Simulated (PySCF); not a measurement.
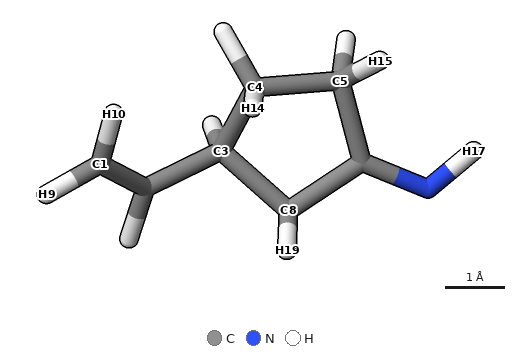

The input geometry (stick view, seen at a tilt; atoms are numbered from 1 in the order of the input). Bond lengths as drawn: C–C 1.32 to 1.54 Å, C–H 1.08 to 1.10 Å, C–N 1.25 Å and H–N 1.02 Å.

## NMR shielding calculation of C₇H₁₁N

System: C₇H₁₁N.
Method: GIAO PBE0/cc-pVDZ NMR shielding, non-relativistic, gas phase (PySCF 2.14.0).

The geometry comes from this level: GFN2-xTB. It belongs to a series of runs on one base structure; here: PBE0/cc-pVDZ; conv 1e-11; aux def2-universal-jkfit. Figures and captions count atoms from 1; the log counts them from 0 in places.

### What the program printed
```
final grid: 148544 points
cycle   1  E = -327.6418475501  dE =  1.150e+00  |g| = 4.942e-01  |ddm| = 8.068e+00
cycle   2  E = -327.6065077164  dE =  3.534e-02  |g| = 6.538e-01  |ddm| = 2.051e+00
cycle   3  E = -327.7023846775  dE = -9.588e-02  |g| = 1.366e-01  |ddm| = 1.096e+00
cycle   4  E = -327.7066766685  dE = -4.292e-03  |g| = 3.472e-02  |ddm| = 2.354e-01
cycle   5  E = -327.7069523435  dE = -2.757e-04  |g| = 8.141e-03  |ddm| = 5.619e-02
cycle   6  E = -327.7069673427  dE = -1.500e-05  |g| = 2.424e-03  |ddm| = 1.565e-02
cycle   7  E = -327.7069687120  dE = -1.369e-06  |g| = 7.451e-04  |ddm| = 4.439e-03
cycle   8  E = -327.7069688395  dE = -1.276e-07  |g| = 2.603e-04  |ddm| = 1.262e-03
cycle   9  E = -327.7069688557  dE = -1.617e-08  |g| = 5.681e-05  |ddm| = 4.041e-04
cycle  10  E = -327.7069688564  dE = -7.396e-10  |g| = 1.422e-05  |ddm| = 1.092e-04
cycle  11  E = -327.7069688565  dE = -4.161e-11  |g| = 5.945e-06  |ddm| = 3.387e-05
cycle  12  E = -327.7069688565  dE = -1.489e-11  |g| = 1.101e-06  |ddm| = 1.097e-05
cycle  13  E = -327.7069688565  dE =  5.116e-12  |g| = 5.295e-07  |ddm| = 2.430e-06
converged SCF energy = -327.7069688565

GIAO shielding tensors (ppm)
atom      isotropic    diamagn.    paramagn.     s11        s22        s33       span
  0 C       87.720     254.838    -167.118    -13.217     94.157    182.221    195.438
  1 C       57.587     252.024    -194.437    -55.729     59.695    168.795    224.524
  2 C      153.179     247.884     -94.705    134.065    153.208    172.264     38.199
  3 C      168.558     250.025     -81.467    153.512    169.389    182.772     29.260
  4 C      160.730     251.753     -91.023    134.960    164.337    182.894     47.934
  5 C       17.377     253.811    -236.435    -74.272     14.664    111.738    186.009
  6 N      -37.916     315.316    -353.232   -323.490    -31.439    241.182    564.673
  7 C      154.490     249.936     -95.446    131.746    156.141    175.583     43.836
  8 H       26.539      27.540      -1.001     24.362     25.459     29.796      5.434
  9 H       26.564      34.125      -7.560     23.389     24.932     31.372      7.983
 10 H       25.264      30.317      -5.054     23.012     24.067     28.712      5.701
 11 H       29.108      32.658      -3.550     26.423     26.929     33.973      7.550
 12 H       29.778      32.480      -2.702     25.176     28.407     35.752     10.575
 13 H       30.148      34.765      -4.617     25.572     29.958     34.914      9.343
 14 H       29.559      31.083      -1.524     25.535     28.550     34.591      9.057
 15 H       29.535      31.117      -1.582     25.706     28.221     34.678      8.972
 16 H       21.531      31.055      -9.524     12.865     25.247     26.480     13.614
 17 H       29.198      31.092      -1.894     25.661     27.848     34.084      8.423
 18 H       29.716      32.295      -2.579     26.281     28.899     33.969      7.688
```

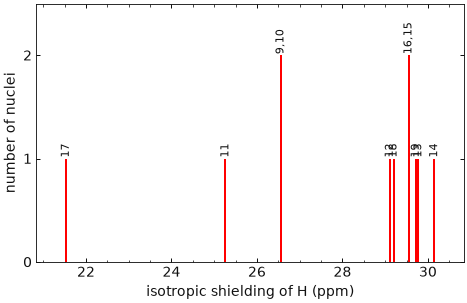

Isotropic shieldings of the hydrogen nuclei in this fixed geometry, labelled by atom number; shielding grows to the right, so chemical shift grows to the left. The least shielded is H17 (21.5 ppm), the most shielded H14 (30.1 ppm).

The run was set up as follows.

### Input
```
{"job": {"kind": "nmr", "xc": "PBE0", "basis": "cc-pVDZ", "pop": false, "scf": {"conv": 1e-11, "aux": "def2-universal-jkfit"}}, "charge": 0, "multiplicity": 1}
C      2.766871    -0.476124     0.569298
C      1.872020    -0.679506    -0.378939
C      0.384154    -0.629328    -0.223209
C     -0.143619    -0.075814     1.104586
C     -1.602069     0.260679     0.800282
C     -1.613283     0.638295    -0.665035
N     -2.536176     1.148620    -1.345006
C     -0.282107     0.285259    -1.263115
H      3.823374    -0.532900     0.368048
H      2.492894    -0.251439     1.585847
H      2.199307    -0.913706    -1.384796
H     -0.005772    -1.646747    -0.361389
H     -0.039112    -0.786255     1.923527
H      0.398612     0.836229     1.360144
H     -2.000987     1.059634     1.426959
H     -2.240789    -0.617397     0.933886
H     -3.391014     1.353498    -0.831072
H     -0.391259    -0.167227    -2.246754
H      0.299151     1.203477    -1.380725
```

The first line tells a small driver script what to run in PySCF; the rest is the geometry in Å.

Launch command:
```bash
OMP_NUM_THREADS=1 python <driver script> task.json out
```

### Results in brief

```tsv
quantity	value
outcome	converged
total energy	−327.706969 hartree
HOMO	−6.83 eV
LUMO	0.29 eV
dipole moment	1.93 D
isotropic shielding, C	17.4 to 168.6 ppm
isotropic shielding, N	−37.9 ppm
isotropic shielding, H	21.5 to 30.1 ppm
hardware	1 CPU thread, shared host
wall time	53 s
peak memory	0.88 GiB
```

Settings noted for this run: PBE0/cc-pVDZ; conv 1e-11; aux def2-universal-jkfit.

Hardware used: one thread of Arm Neoverse N1. The machine was shared with other jobs.
